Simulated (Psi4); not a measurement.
## Run report: TiH4O4, single-point calculation

The run: single-point calculation of TiH4O4. Method and program: M06-2X/def2-SVP, RKS (Psi4 1.11).

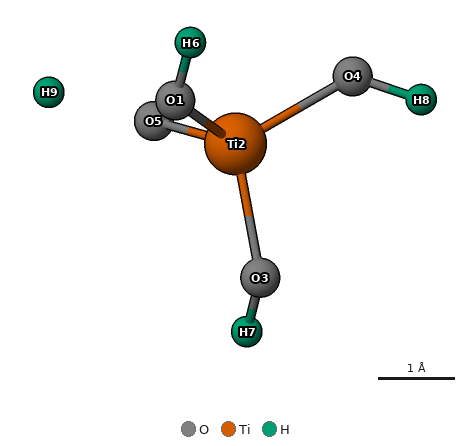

**Figure 1.** The structure as given in the input (ball-and-stick view, seen at a tilt; atoms are numbered from 1 in the order of the input). Sticks mark near contacts.

## Input (job.py)
```python
import psi4

psi4.set_memory(1600000000)
psi4.set_num_threads(1)
psi4.set_output_file('output.dat', False)

mol = psi4.geometry("""
0 1
O     -0.103110     0.807522    -1.401266
Ti     0.022210    -0.460778    -0.128586
O      1.673850    -1.176178    -0.194656
O     -1.213490    -1.740068    -0.412366
O     -0.268350     0.265412     1.493784
H     -0.791330     0.953082    -2.051446
H      2.293120    -1.346838     0.515944
H     -1.101000    -2.637118    -0.729086
H     -0.334770     1.648010     1.879390
symmetry c1
""")

psi4.set_options({
    'basis': 'def2-SVP',
    'reference': 'rks',
})

E, wfn = psi4.energy('m06-2x', molecule=mol, return_wfn=True)
print(f'm06-2x energy: {E:.10f} Eh')
```

Launch command:
```bash
python job.py
```

## Output
```
Psi4 1.11 release

   => Loading Basis Set <=

    Name: DEF2-SVP
    Role: ORBITAL
    Keyword: BASIS

         ---------------------------------------------------------
                                   SCF
                              RKS Reference
                        1 Threads,   1525 MiB Core
         ---------------------------------------------------------

  ==> Geometry <==

    Molecular point group: c1
    Full point group: C1

    Geometry (in Angstrom), charge = 0, multiplicity = 1:

       Center              X                  Y                   Z               Mass
    ------------   -----------------  -----------------  -----------------  -----------------
         O           -0.125129942383     1.264327467748    -1.273780367325    15.994914619570
         TI           0.000190057617    -0.003972532252    -0.001100367325    47.947941980000
         O            1.651830057617    -0.719372532252    -0.067170367325    15.994914619570
         O           -1.235509942383    -1.283262532252    -0.284880367325    15.994914619570
         O           -0.290369942383     0.722217467748     1.621269632675    15.994914619570
         H           -0.813349942383     1.409887467748    -1.923960367325     1.007825032230
         H            2.271100057617    -0.890032532252     0.643429632675     1.007825032230
         H           -1.123019942383    -2.180312532252    -0.601600367325     1.007825032230
         H           -0.356789942383     2.104815467748     2.006875632675     1.007825032230

  Running in c1 symmetry.

  Rotational constants: A =      0.10954  B =      0.10782  C =      0.10494 [cm^-1]
  Rotational constants: A =   3283.77832  B =   3232.23282  C =   3146.15934 [MHz]
  Nuclear repulsion =  324.873175597852708

  Charge       = 0
  Multiplicity = 1
  Electrons    = 58
  Nalpha       = 29
  Nbeta        = 29

  ==> Algorithm <==

  SCF Algorithm Type is DF.
  DIIS enabled.
  MOM disabled.
  Fractional occupation disabled.
  Guess Type is SAD.
  Energy threshold   = 1.00e-06
  Density threshold  = 1.00e-06
  Integral threshold = 1.00e-12

  ==> Primary Basis <==

  Basis Set: DEF2-SVP
    Blend: DEF2-SVP
    Number of shells: 47
    Number of basis functions: 107
    Number of Cartesian functions: 116
    Spherical Harmonics?: true
    Max angular momentum: 3

  ==> DFT Potential <==

   => LibXC <=

    Version 7.1.2

   => Composite Functional: M06-2X <=

    Deriv               =              1
    GGA                 =           TRUE
    Meta                =           TRUE

    Exchange Hybrid     =           TRUE
    MP2 Hybrid          =          FALSE

   => Exchange Functionals <=

    1.0000   XC_HYB_MGGA_X_M06_2X

   => Exact (HF) Exchange <=

    0.5400               HF

   => Correlation Functionals <=

    1.0000   XC_MGGA_C_M06_2X

   => LibXC Density Thresholds  <==

    XC_MGGA_C_M06_2X:  1.00E-12
    XC_HYB_MGGA_X_M06_2X:  1.00E-15

   => Molecular Quadrature <=

    Radial Scheme          =       TREUTLER
    Pruning Scheme         =           NONE
    Nuclear Scheme         =       TREUTLER

    Blocking Scheme        =         OCTREE
    BS radius alpha        =              1
    Pruning alpha          =              1
    Radial Points          =             75
    Spherical Points       =            302
    Total Points           =         196261
    Total Blocks           =           1505
    Max Points             =            256
    Max Functions          =            105
    Weights Tolerance      =       1.00E-15

   => Loading Basis Set <=

    Name: (DEF2-SVP AUX)
    Role: JKFIT
    Keyword: DF_BASIS_SCF

  ==> Integral Setup <==

  DFHelper Memory: AOs need 0.060 GiB; user supplied 0.117 GiB.
  SCF_SUBTYPE=INCORE selected. In-core MEM_DF algorithm will be used.
  Using in-core AOs.

  ==> MemDFJK: Density-Fitted J/K Matrices <==

    J tasked:                   Yes
    K tasked:                   Yes
    wK tasked:                   No
    Memory [MiB]:               119
    Algorithm:                 Core
    Schwarz Cutoff:           1E-12
    Mask sparsity (%):       1.8342
    Fitting Condition:        1E-10

   => Auxiliary Basis Set <=

  Basis Set: (DEF2-SVP AUX)
    Blend: DEF2-UNIVERSAL-JKFIT
    Number of shells: 182
    Number of basis functions: 644
    Number of Cartesian functions: 829
    Spherical Harmonics?: true
    Max angular momentum: 6

  Cached 100.0% of DFT collocation blocks in 1.001 [GiB].

  Minimum eigenvalue in the overlap matrix is 2.2214573915E-02.
  Reciprocal condition number of the overlap matrix is 5.3854587907E-03.
    Using symmetric orthogonalization.

  ==> Pre-Iterations <==

  SCF Guess: Superposition of Atomic Densities via on-the-fly atomic UHF (no occupation information).

   -------------------------
    Irrep   Nso     Nmo
   -------------------------
     A        107     107
   -------------------------
    Total     107     107
   -------------------------

  ==> Iterations <==

                           Total Energy        Delta E     RMS |[F,P]|

   @DF-RKS iter SAD: -1150.47922125675768   -1.15048e+03   0.00000e+00
   @DF-RKS iter   1: -1151.60020214880910   -1.12098e+00   1.25212e-02 ADIIS/DIIS
   @DF-RKS iter   2: -1146.22516860484370    5.37503e+00   3.95928e-02 ADIIS/DIIS
   @DF-RKS iter   3: -1152.19090246671885   -5.96573e+00   6.41580e-03 ADIIS/DIIS
   @DF-RKS iter   4: -1152.35858799478297   -1.67686e-01   1.30736e-03 ADIIS/DIIS
   @DF-RKS iter   5: -1152.36823446157382   -9.64647e-03   4.35131e-04 ADIIS/DIIS
   @DF-RKS iter   6: -1152.36904403772587   -8.09576e-04   1.26812e-04 ADIIS/DIIS
   @DF-RKS iter   7: -1152.36912397828269   -7.99406e-05   1.79093e-05 DIIS
   @DF-RKS iter   8: -1152.36912733056556   -3.35228e-06   5.87260e-06 DIIS
   @DF-RKS iter   9: -1152.36912763336113   -3.02796e-07   4.07300e-06 DIIS
   @DF-RKS iter  10: -1152.36912774235907   -1.08998e-07   1.00904e-06 DIIS
   @DF-RKS iter  11: -1152.36912775537667   -1.30176e-08   2.62599e-07 DIIS
  Energy and wave function converged.

  ==> Post-Iterations <==

   Electrons on quadrature grid:
      Ntotal   =   57.9999704458 ; deviation = -2.955e-05

    Orbital Energies [Eh]
    ---------------------

    Doubly Occupied:

       1A   -180.509913     2A    -20.501255     3A    -19.643183
       4A    -19.615532     5A    -19.615306     6A    -19.615254
       7A    -17.205947     8A    -17.205676     9A    -17.205512
      10A     -2.620412    11A     -1.690309    12A     -1.688748
      13A     -1.688329    14A     -1.057988    15A     -1.049106
      16A     -1.048616    17A     -0.992151    18A     -0.553299
      19A     -0.553119    20A     -0.550024    21A     -0.475412
      22A     -0.431202    23A     -0.420714    24A     -0.411558
      25A     -0.403201    26A     -0.400957    27A     -0.374649
      28A     -0.372292    29A     -0.370064

    Virtual:

      30A     -0.045959    31A      0.011293    32A      0.019718
      33A      0.025579    34A      0.041369    35A      0.058879
      36A      0.071482    37A      0.124701    38A      0.131385
      39A      0.170920    40A      0.228787    41A      0.283774
      42A      0.299668    43A      0.309056    44A      0.493535
      45A      0.620113    46A      0.649008    47A      0.655258
      48A      0.707744    49A      0.739308    50A      0.770811
      51A      0.799990    52A      0.820015    53A      0.992953
      54A      1.044375    55A      1.052734    56A      1.068493
      57A      1.070902    58A      1.077160    59A      1.080518
      60A      1.092273    61A      1.182231    62A      1.210059
      63A      1.224554    64A      1.245509    65A      1.340094
      66A      1.360523    67A      1.382244    68A      1.390942
      69A      1.446411    70A      1.455877    71A      1.481755
      72A      1.506756    73A      1.519240    74A      1.555003
      75A      1.563785    76A      1.586990    77A      1.662576
      78A      1.681735    79A      1.709120    80A      1.754953
      81A      1.780221    82A      1.790142    83A      1.849502
      84A      1.925489    85A      2.312331    86A      2.347843
      87A      2.352542    88A      2.741399    89A      2.749479
      90A      2.767396    91A      2.809004    92A      2.842906
      93A      2.852334    94A      2.887879    95A      2.916605
      96A      2.919810    97A      2.947597    98A      3.051117
      99A      3.086176   100A      3.098631   101A      3.124359
     102A      3.168211   103A      3.192939   104A      3.204364
     105A      3.754610   106A      3.790123   107A      3.792793

    Final Occupation by Irrep:
              A
    DOCC [    29 ]
    NA   [    29 ]
    NB   [    29 ]

  @DF-RKS Final Energy: -1152.36912775537667

   => Energetics <=

    Nuclear Repulsion Energy =            324.8731755978527076
    One-Electron Energy =               -2227.8101054599428608
    Two-Electron Energy =                 787.6002158082777669
    DFT Exchange-Correlation Energy =     -37.0324137015644439
    Empirical Dispersion Energy =           0.0000000000000000
    VV10 Nonlocal Energy =                  0.0000000000000000
    Total Energy =                      -1152.3691277553768941

Computation Completed

Properties will be evaluated at   0.000000,   0.000000,   0.000000 [a0]

Properties computed using the SCF density matrix

 Multipole Moments:

 ------------------------------------------------------------------------------------
     Multipole            Electronic (a.u.)      Nuclear  (a.u.)        Total (a.u.)
 ------------------------------------------------------------------------------------

 L = 1.  Multiply by 2.5417464519 to convert [e a0] to [Debye]
 Dipole X            :         -0.0048050           -0.0213854           -0.0261904
 Dipole Y            :         -0.1740536            0.4313132            0.2572596
 Dipole Z            :          0.0236479            0.1210269            0.1446748
 Magnitude           :                                                    0.2963094

 ------------------------------------------------------------------------------------

	total time  =          8 seconds =       0.13 minutes
```

## Standard output
```
m06-2x energy: -1152.3691277554 Eh
```

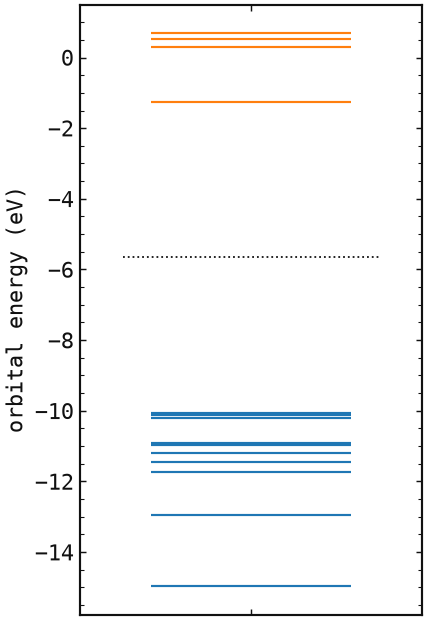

**Figure 2.** Orbital energies near the frontier; the dotted line parts filled from empty levels, and levels within 0.02 eV of each other stand side by side. Highest filled −10.07 eV, lowest empty −1.25 eV, 8.82 eV apart.

## Summary

```json
{"quantity": "outcome", "value": "converged"}
{"quantity": "total energy", "value": "−1152.369128 hartree"}
{"quantity": "basis functions", "value": "107"}
{"quantity": "HOMO", "value": "−10.07 eV"}
{"quantity": "LUMO", "value": "−1.25 eV"}
{"quantity": "dipole moment", "value": "0.75 D"}
{"quantity": "hardware", "value": "1 thread of Intel Xeon (Granite Rapids), 64 GiB of memory available, shared host"}
{"quantity": "wall time", "value": "9.6 s"}
{"quantity": "peak memory", "value": "1.3 GiB"}
```
